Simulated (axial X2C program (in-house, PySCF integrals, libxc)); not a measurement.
# Relativistic diatomic calculation, with input and output: CnF

CnF. The reference is closed-shell CnF⁺; the roots are the vertical energy changes on adding an electron to it, which gives states of CnF. The distance is the PBE0 minimum at charge 0. Computed at this level: EOM-EA-CCSD, two-component X2C with atomic mean-field Coulomb and Gaunt terms, Cn dyall-acv3z, F dyall-av3z (cores contracted) (axial X2C program (in-house, PySCF integrals, libxc)).

The program's output:
```
two-component X2C + atomic mean field  HF
basis functions 277  fitting functions 1257  grid points 5078
iter        total energy     max residual
   1     -47340.611375523     2.15e+00
   2     -47340.669359920     1.75e-02
   3     -47340.670745531     4.99e-03
   4     -47340.671347697     3.61e-03
   5     -47340.671731325     1.80e-03
   6     -47340.671919894     1.45e-03
   7     -47340.672096539     1.05e-03
   8     -47340.672245425     5.47e-04
   9     -47340.672283417     2.03e-04
  10     -47340.672287933     8.43e-05
  11     -47340.672288384     4.08e-05
  12     -47340.672288641     2.44e-05
  13     -47340.672288750     1.09e-05
  14     -47340.672288775     4.81e-06
  15     -47340.672288779     2.21e-06
  16     -47340.672288779     8.81e-07
converged
one-electron -64010.87730483  Coulomb 17191.91805596  exact exchange -715.89700834  xc functional 0.00000000  nuclear repulsion 256.57076893  atomic mean-field constant -62.38680050
correlated 18  virtual 330  natural virtual 90  E(MP2) -0.675981861  MP2 remainder -0.131062227
iter   CCSD correlation   residual
   1     -0.503056836   1.94e-01
   2     -0.520151811   1.20e-01
   3     -0.527858237   4.45e-02
   4     -0.528670540   2.28e-02
   5     -0.528885603   1.28e-02
   6     -0.529107875   8.83e-03
   7     -0.529204372   5.90e-03
   8     -0.529271393   3.73e-03
   9     -0.529342994   2.73e-03
  10     -0.529344954   2.03e-03
  11     -0.529347765   1.35e-03
  12     -0.529365066   8.32e-04
  13     -0.529360699   4.56e-04
  14     -0.529367407   2.71e-04
  15     -0.529365644   1.67e-04
  16     -0.529364315   9.79e-05
  17     -0.529363692   6.22e-05
  18     -0.529362644   4.50e-05
  19     -0.529362319   3.22e-05
  20     -0.529362142   2.46e-05
  21     -0.529361542   1.88e-05
  22     -0.529361509   1.42e-05
  23     -0.529361146   1.05e-05
  24     -0.529361029   7.07e-06
  25     -0.529361031   4.26e-06
(T) -0.01892975746637844  T1 0.0486  D1 0.1341  max T2 0.144
EOM-EA-CCSD roots
2*Omega      energy/Eh   energy/eV  one-particle weight
    1      -0.40864449    -11.1198      0.953
    1      -0.22441673     -6.1067      0.961
    1      -0.15029394     -4.0897      0.002
    1      -0.12995759     -3.5363      0.921
    1      -0.10172330     -2.7680      0.332
    3      -0.17996593     -4.8971      0.010
    3      -0.15074064     -4.1019      0.969
    3      -0.09223061     -2.5097      0.000
    3      -0.07677490     -2.0892      0.003
    5      -0.13967000     -3.8006      0.000
    5      -0.07071341     -1.9242      0.000
    7      -0.04808903     -1.3086      0.000
```

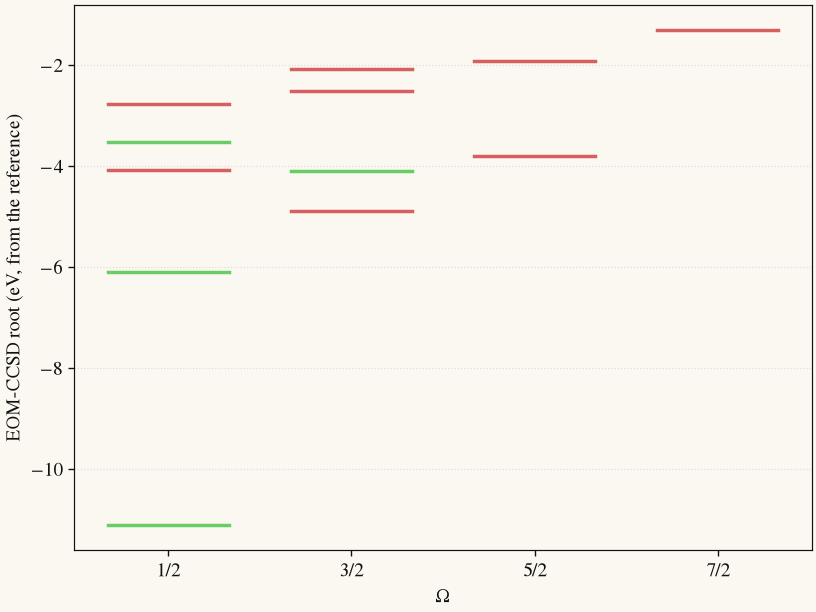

Figure 1. EOM-CCSD roots by Ω at 2.08 Å; roots whose one-particle weight is under 0.8 have the second colour. The lowest has Ω = 1/2 and lies at −11.120 eV, with one-particle weight 0.95. 8 of the 12 roots are less well described at this level.

The input:
```
{"zs": [112, 9], "q": 0, "bas": ["dyall-acv3z", "dyall-av3z"], "r0": 1.86, "eom": "ea", "thr": -2.0, "nmax": 92, "grid": [1, 0.96, 1.045, 0.92, 1.09, 1.15]}
```

The line is the task of a batch: nuclear charges, charge, bases, a first guess of the distance and further settings. This report covers the levels named above. The log is that of the reference distance 2.079 Å.

The run was one of a batch that the task file lists, launched with:
```bash
python <driver script> task.json out
```

Results in brief:

- outcome: converged
- HF energy of the reference CnF⁺: −47340.67229 hartree
- MP2 energy of the reference CnF⁺: −47341.34827 hartree
- CCSD energy of the reference CnF⁺ (with the MP2 share of the virtual spinors left out of the coupled-cluster step): −47341.33271 hartree
- CCSD(T) energy of the reference CnF⁺: −47341.35164 hartree
- T1 diagnostic (spinor form; for a closed shell √2 times the usual value): 0.049
- hardware: 1 thread of Arm Neoverse N1, 16 GiB of memory available, shared host
- wall time: 60 s
- peak memory: 1.3 GiB
